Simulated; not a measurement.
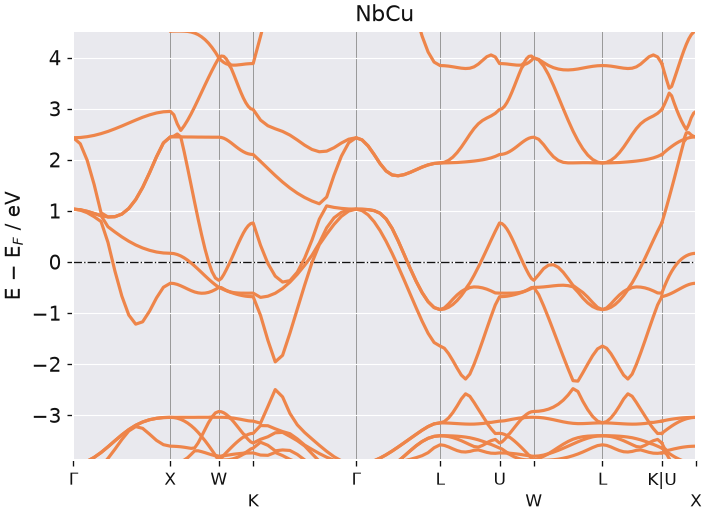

Band structure. Energies are counted from the Fermi level.

Question: Which Bravais lattice do the labels of the path belong to?

Answer: A face-centred cubic lattice: the path Γ–X–W–K–Γ–L–U–W–L–K|U–X runs through the special points of its Brillouin zone.

The input:

```yaml
crystal:
  lattice:
    - [0.0, 2.56221, 2.56221]
    - [2.56221, 0.0, 2.56221]
    - [2.56221, 2.56221, 0.0]
  atoms:
    - { symbol: Nb, position: [0.0, 0.0, 0.0] }
    - { symbol: Cu, position: [0.5, 0.5, 0.5] }
hamiltonian:
  xc: pbesol
  pseudopotentials: { kind: paw }
kpoints:
  mp_grid: { grid: [9, 9, 9] }
  band_path:
    path:
      - [[0.0, 0.0, 0.0], [0.5, 0.0, 0.5], [0.5, 0.25, 0.75], [0.375, 0.375, 0.75], [0.0, 0.0, 0.0], [0.5, 0.5, 0.5], [0.625, 0.25, 0.625], [0.5, 0.25, 0.75], [0.5, 0.5, 0.5], [0.375, 0.375, 0.75]]
      - [[0.625, 0.25, 0.625], [0.5, 0.0, 0.5]]
    npoints: 14
scf:
  occupations: { method: fermi_dirac, width: 0.05 }
  n_extra_bands: 6
output:
  forces: true
  stress: true
  eigenvalues: true
  fatbands: true
```

System: rocksalt NbCu, space group Fm-3m, 2 atoms in the primitive cell.

Computed with an electronic-structure code: PBEsol, built-in PAW, no spin polarisation, no spin-orbit coupling, 9×9×9 k mesh, 420 eV cutoff, Fermi-Dirac smearing of 0.05 eV.

Question: Does this material conduct, going by its bands?

Answer: A metal: 3 bands cross the Fermi level along this path.

Question: Which levels at W lie nearest to the Fermi level?

Answer: At W the nearest levels lie 0.36 eV below and 2.44 eV above the Fermi level.

The PAW data sets were made with another functional. The cell is at −6 GPa in this functional. The cell was built by a generator and needn't be a form met in nature.

The PBEsol band structure behind this (2 atoms in its input) took 4.2 s on 2 threads of Arm Neoverse N1, with a peak memory of 0.32 GiB. Command: `dft run input.yaml --threads 2 --pin off --max-ram 5632MiB --backend cpu --events-out ev --progress --plain --runs-dir out`. The host was shared, so the time is rough. The program was a development build.
